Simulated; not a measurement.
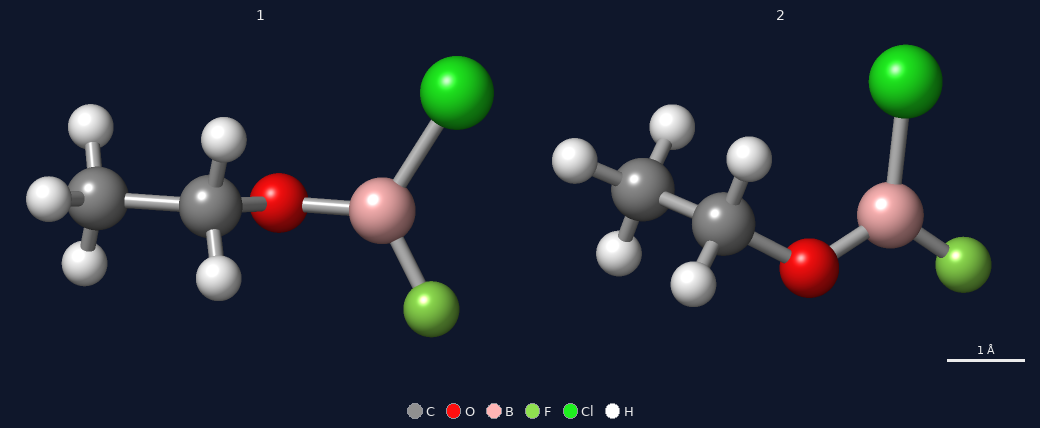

Two geometries of C$_{2}$H$_{5}$BClFO (coarse preliminary run), drawn at one scale. One is the start of a relaxation, the other its converged end. Style: ball-and-stick. Shown face on.

The calculation used an electronic-structure code, RKS PBE-D4/def2-SVP. (force threshold 0.03 eV/Å; at most 200 steps)

Which geometry has the lower energy?

Answer. Structure 2 is the relaxed one. The start comes from a force field. The energy falls by 129.9 kJ/mol in 23 accepted moves (29 points after the start). Largest force component: 3.8 eV/Å at the start, 0.0091 eV/Å at the end. The line search rejected the trial steps at points 4, 11, 19, 25, 27, 28 of the run, counted from 0. The forces were under the threshold at step 14 (counted from 0), but the run went on from there. The largest move after the best rigid fit is that of the O atom, 1.22 Å. Largest moves by element: O 1.22 Å, F 1.07 Å, Cl 0.98 Å, H 0.84 Å, C 0.48 Å, B 0.25 Å. Near-neighbour distances that change, for instance: B–O 1.487 → 1.345 Å, B–F 1.445 → 1.332 Å, B–Cl 1.858 → 1.781 Å, C–H 1.052 → 1.109 Å. Bond angles that change, for instance: C–O–B 104.4° → 124.5°, H–C–H 113.7° → 108.3°, O–C–H 111.1° → 106.0°. Among other motions, groups turn about C–O by about 90°, B–O by about 90°. The run took of the order of 4 core-minutes on a shared host.
